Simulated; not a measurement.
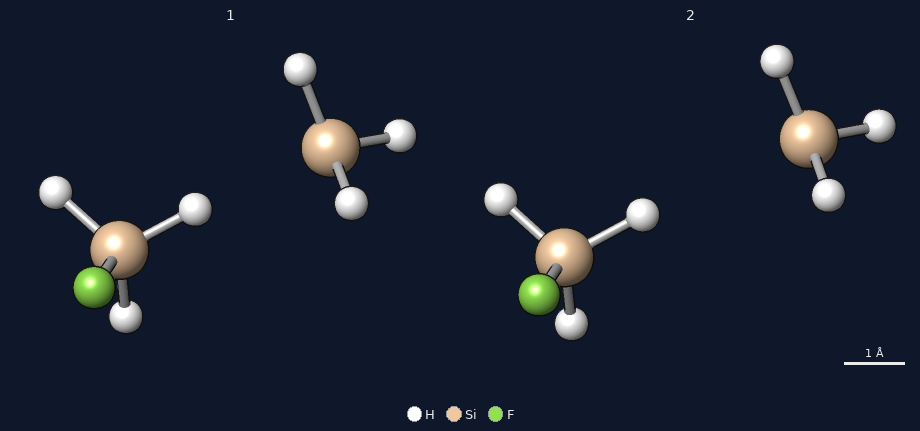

Two geometries of Si2H6F (multiplicity 2), drawn at one scale. One is the start of a relaxation, the other its converged end. The picture is a ball-and-stick view, seen from a free direction.

Computed with an electronic-structure code, UKS PBE/def2-SVP. Settings: collinear spin; force threshold 0.03 eV/Å; at most 50 steps.

**Which geometry has the lower energy?**

Structure 2 is the relaxed one. The run was meant to prepare an end point of a later path (reaction) calculation, from a guessed geometry; whether the relaxed structure still is that end point isn't judged here. The energy falls by 1.18 kcal/mol in 4 geometry steps. Largest force component: 0.87 eV/Å at the start, 0.011 eV/Å at the end. The atom that moves furthest after the best rigid fit is an H atom (0.39 Å). Largest moves by element: H 0.39 Å, Si 0.35 Å, F 0.29 Å. Near-neighbour distances that change, for instance: H–Si 1.455 → 1.505 Å.

Limits of the set-up: the start holds two separate molecules, 2.7 Å apart at their closest, whose relative position is a soft coordinate and is computed without a dispersion correction.

Run time: the PBE/def2-SVP relaxation behind this (9 atoms in its input) took 4.7 s (wall time) on 2 threads of Intel Xeon 6975P-C (Granite Rapids), with a peak memory of 0.16 GiB. The command was `dft run input.yaml --threads 2 --pin off --max-ram 3072MiB --backend cpu --events-out ev --progress --plain --runs-dir out`. The host was shared, and the program was a development build.
